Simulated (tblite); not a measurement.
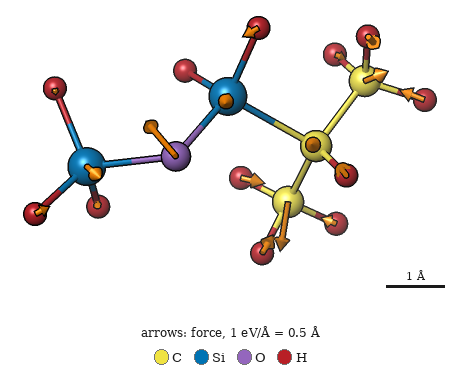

Starting geometry of C3H12OSi2 with the computed forces as orange arrows. The picture is a ball-and-stick view, seen at a tilt.

These are results of GFN2-xTB geometry optimisation, gas phase in tblite, not measurements. 

> What follows when this structure is relaxed?

It isn't relaxed: the largest force vector, on the O atom, is 2.86 eV/Å. The final displacements follow the starting forces only in part (cosine between the two patterns 0.34). Over 153 geometry steps the energy falls by 1.126 eV. The largest move after the best rigid fit is that of an H atom, 1.37 Å. Largest moves by element: H 1.37 Å, O 1.25 Å, Si 0.59 Å, C 0.34 Å. Near-neighbour distances that change, for instance: Si–Si 2.739 → 3.212 Å, O–Si 1.724 → 1.617 Å, C–H 1.134 → 1.097 Å, C–C 1.494 → 1.528 Å. Bond angles that change, for instance: Si–O–Si 105.9° → 165.5°, O–Si–H 113.6° → 105.7°, C–C–Si 104.2° → 111.1°. Cost: 1.8 s on 1 thread of Arm Neoverse N1, on a shared host.
